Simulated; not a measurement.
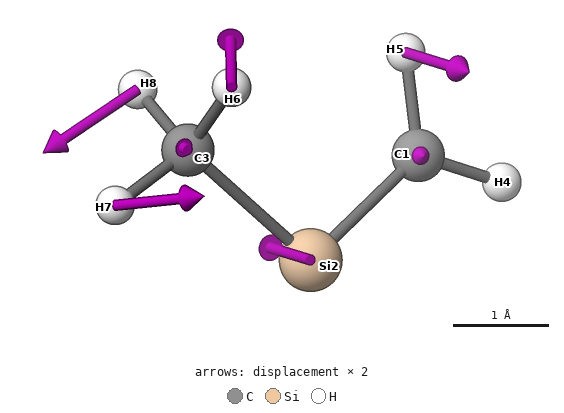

A relaxation of C2H5Si (charge −1). The starting structure is drawn; purple arrows show the displacements, 2 times their true length. The two geometries are superimposed by the best rigid fit.

A ball-and-stick model, seen from a free direction.

The run was meant to prepare an end point of a later path (torsion) calculation, from a guessed geometry; whether the relaxed structure still is that end point isn't judged here.

Level of theory: RKS B3LYP-D4/def2-SVP.

Input file:
```yaml
crystal:
  periodic: [false, false, false]
  atoms:
    - { symbol: C, position_ang: [-0.95686, 1.06064, -0.80793] }
    - { symbol: Si, position_ang: [0.75853, 0.68075, -0.6318] }
    - { symbol: C, position_ang: [1.66075, 1.95608, -1.77235] }
    - { symbol: H, position_ang: [-1.79296, 0.55132, -0.31283] }
    - { symbol: H, position_ang: [-1.28716, 1.87307, -1.45983] }
    - { symbol: H, position_ang: [1.36379, 1.85946, -2.8238] }
    - { symbol: H, position_ang: [2.74898, 1.8162, -1.74015] }
    - { symbol: H, position_ang: [1.4694, 2.99386, -1.47326] }
total_charge: -1
basis:
  gaussian: { orbitals: def2-SVP }
hamiltonian:
  xc: b3lyp
  dispersion: d4
relax:
  f_tol: 0.015
  max_steps: 40
output:
  orbitals: {}
```

Run as
```bash
dft run input.yaml --threads 1 --pin off --max-ram 2048MiB --backend cpu --events-out ev --progress --plain --runs-dir out
```

> Describe the change and its energy.

H8 moves most after the best rigid fit: 0.63 Å. By element the largest moves are H 0.63 Å, Si 0.57 Å, C 0.11 Å. Among the contacts that change: Si2–C3 1.934 → 1.990 Å, C1–H5 1.093 → 1.107 Å, C3–H6 1.097 → 1.108 Å, C1–H4 1.097 → 1.104 Å. Among the angles between lasting bonds that change: Si2–C1–H5 120.9° → 126.0°, Si2–C1–H4 126.5° → 121.7°, C1–Si2–C3 104.6° → 101.1°. Among other motions, groups turn about Si2–C3 by about 60°. After 23 accepted moves (27 points after the start) the energy has fallen by 0.092 eV. Largest force component: 0.94 eV/Å at the start, 0.0079 eV/Å at the end. The line search rejected the trial steps at points 3, 12, 14, 19 of the run, counted from 0. The forces were under the threshold at step 7 (counted from 0), but the run went on from there.

Limits of the set-up: the basis has no diffuse functions, which an anion needs.

Run time: the B3LYP-D4/def2-SVP relaxation behind this (8 atoms in its input) took 59 s (wall time) on one thread (processor not recorded). The program was a development build.
